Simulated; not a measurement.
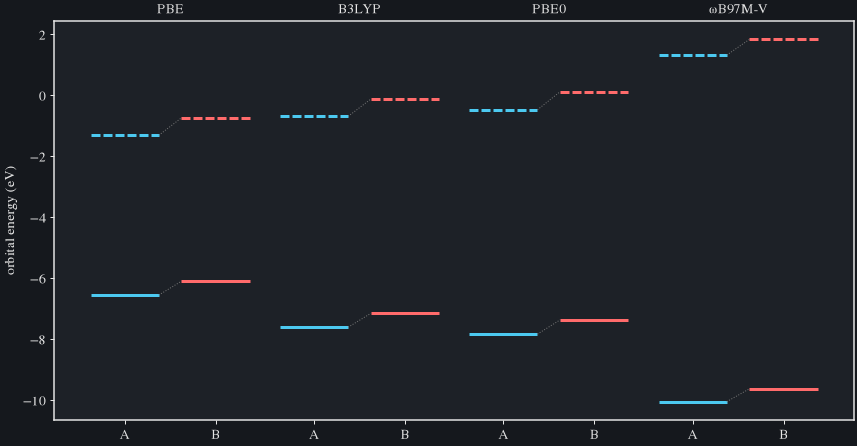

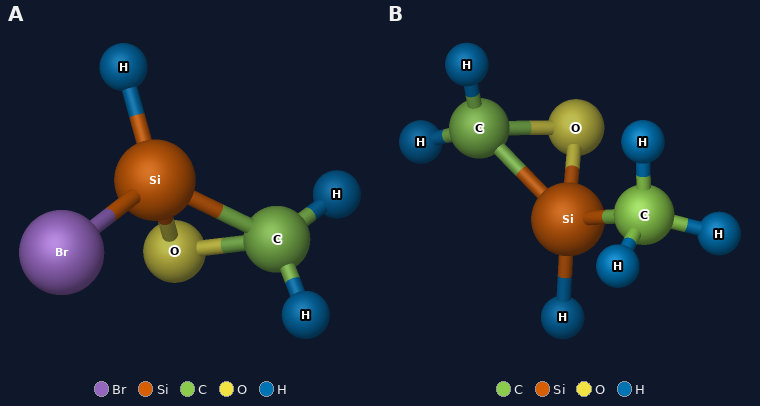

One change: A, CH₃BrOSi (SMILES Br[Si@H]1CO1), becomes B, C₂H₆OSi (SMILES C[Si@H]1CO1). Br on Si is replaced by CH₃. HOMO (solid) and LUMO (dashed) computed in def2-TZVPP at PBE0-D4/def2-TZVP geometries, both minima by their frequencies, gas phase. Empty levels above zero depend strongly on the basis.

> What does the change do to HOMO and LUMO?

PBE: the HOMO rises by 0.46 eV, the LUMO rises by 0.58 eV, and the separation goes from 5.24 to 5.36 eV. B3LYP: the HOMO rises by 0.46 eV, the LUMO rises by 0.57 eV, and the separation goes from 6.92 to 7.03 eV. PBE0: the HOMO rises by 0.47 eV, the LUMO rises by 0.59 eV, and the separation goes from 7.36 to 7.49 eV. ωB97M-V: the HOMO rises by 0.42 eV, the LUMO rises by 0.52 eV, and the separation goes from 11.37 to 11.47 eV.

> Do the functionals agree on the effect?

They agree on the direction for both levels; the HOMO shift lies between 0.42 and 0.47 eV and the LUMO shift between 0.52 and 0.59 eV, while the separations themselves differ by up to 6.1 eV between functionals.
